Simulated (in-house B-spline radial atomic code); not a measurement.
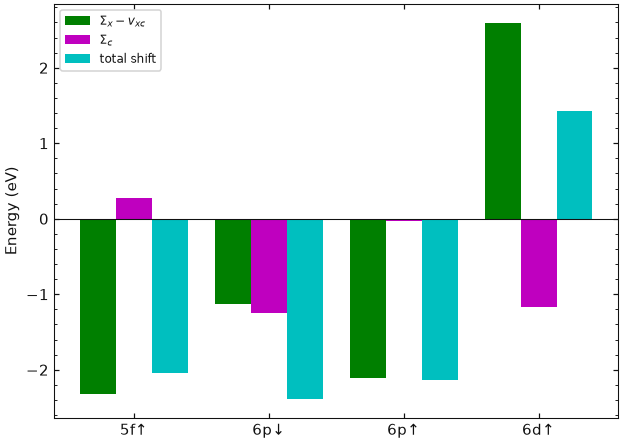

Parts of the G₀W₀ correction to each level for Cm³⁺ ([Rn] 5f⁷). All-electron spherical atom, scalar X2C, PBE with 60 % exact exchange start, no spin-orbit coupling, Breit or QED terms; computed with a B-spline radial code. The quasi-particle equation is solved at full frequency; levels of low quasi-particle weight Z are left out.

> What does the figure show?

G₀W₀ moves the highest occupied level, 5f↑, from −37.54 to −39.59 eV (renormalisation factor Z = 0.94). The empty level 6d↑ goes from −20.73 to −19.31 eV.

| Level | Mean field (eV) | Σx − vxc (eV) | Σc (eV) | Z | G₀W₀ (eV) |
| --- | --- | --- | --- | --- | --- |
| 5f↑ | −37.54 | −2.33 | 0.28 | 0.94 | −39.59 |
| 6p↓ | −52.14 | −1.13 | −1.25 | 0.96 | −54.53 |
| 6p↑ | −55.95 | −2.11 | −0.03 | 0.91 | −58.08 |
| 6d↑ | −20.73 | 2.60 | −1.17 | 0.97 | −19.31 |

Known limits: relativistic terms absent here (spin-orbit coupling, Breit, QED) can be large for so heavy or highly charged an atom or ion.

Cost: the run behind this took 14 s (wall time) on one thread (processor not recorded).
